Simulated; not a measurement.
# Structure: Free-standing square Ni monolayer, spacing 2.629 A

Free-standing square Ni monolayer, spacing 2.629 A; a = 2.629 Å in the plane. The atoms were relaxed with PBEsol.

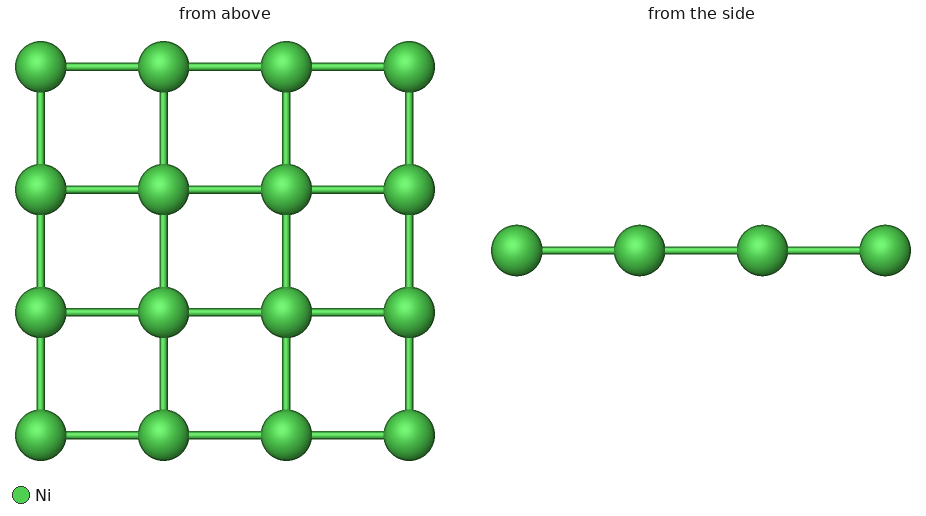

All atoms lie in one plane. Each Ni has four Ni neighbours, 2.63 Å away, in a flat square.

Run time: 1.7 s on 4 threads of Arm Neoverse V1, shared host (relaxation of atoms, PBEsol, spin-polarised, Ni, 1 atom, k-mesh 12×12×1, cutoff 420 eV).
